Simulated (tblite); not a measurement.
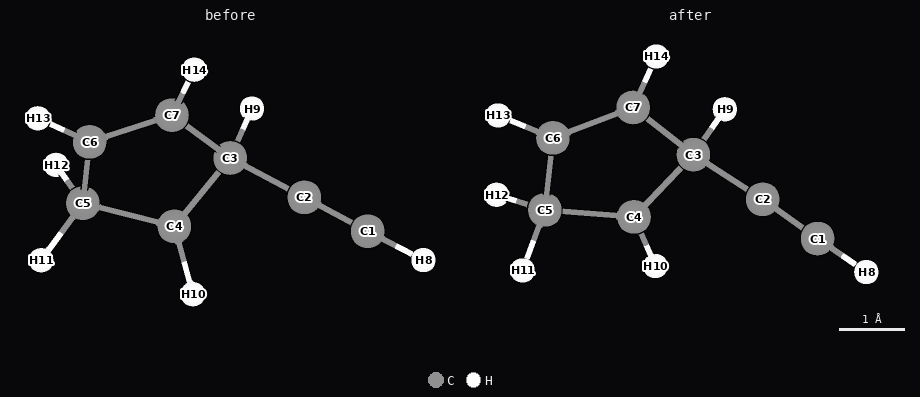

The structure of C7H7 (multiplicity 2) before (left) and after (right) a relaxation, at one scale.

The picture is a ball-and-stick view, seen from a free direction.

Computed with GFN2-xTB geometry optimisation, gas phase (tblite). 

**What changed between the two?**

The largest move after the best rigid fit is that of H10, 1.05 Å. By element the largest moves are H 1.05 Å, C 0.24 Å. Among the contacts that change: C4–H10 1.104 → 1.072 Å, C1–H8 1.078 → 1.049 Å, C5–C6 1.471 → 1.500 Å, C1–C2 1.225 → 1.197 Å. Bond angles that change, for instance: C5–C4–H10 115.3° → 124.7°, C3–C4–H10 116.3° → 123.9°, C5–C6–H13 128.7° → 121.7°. After 84 geometry steps the energy has fallen by 11.2 kcal/mol.

Run time: the GFN2-xTB geometry optimisation behind this (14 atoms in its input) needed 0.32 s of wall time on one thread of Arm Neoverse V2, with a peak memory of 0.18 GiB. The host was shared, so the time is rough.
